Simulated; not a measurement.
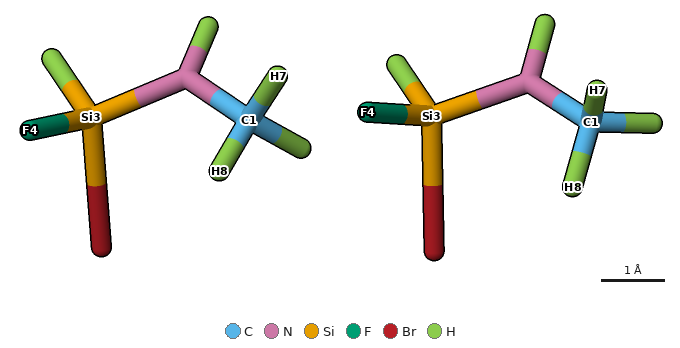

Two geometries of CH₅BrFNSi, drawn at one scale. One is the start of a relaxation, the other its converged end. A stick model, seen at a tilt.

The calculation used RKS PBE0-D4/def2-TZVP. Settings: force threshold 0.005 eV/Å; at most 150 steps.

> Which geometry has the lower energy?

The right one is the relaxed one. The start comes from PBE-D4/def2-SVP. The energy falls by 0.079 eV in 29 accepted moves (30 points after the start). The largest force component goes from 1.2 to 0.0043 eV/Å. The line search rejected the trial step at point 25 of the run, counted from 0. The forces were under the threshold at step 8 (counted from 0), but the run went on from there. The atom that moves furthest after the best rigid fit is an H atom (0.55 Å). Largest moves by element: H 0.55 Å, Br 0.37 Å, F 0.29 Å, N 0.12 Å, C 0.07 Å, Si 0.03 Å. Some distances before and after: F–Si 1.635 → 1.594 Å, Br–Si 2.242 → 2.213 Å, N–Si 1.711 → 1.682 Å, H–Si 1.491 → 1.473 Å. Bond angles that change, for instance: N–Si–F 110.9° → 114.1°, N–Si–Br 112.8° → 110.4°, F–Si–H 110.0° → 107.9°. Among other motions, groups turn about C–N by about 20°.

Time and hardware: the PBE0-D4/def2-TZVP relaxation behind this (10 atoms in its input) took 2.3 min of wall time on 4 threads of Arm Neoverse V1. The command was `dft run in.yaml --threads 4 --pin off --events-out ev --progress --plain --max-ram 10444MiB`. The host was shared, so the time is rough. The program was a development build.
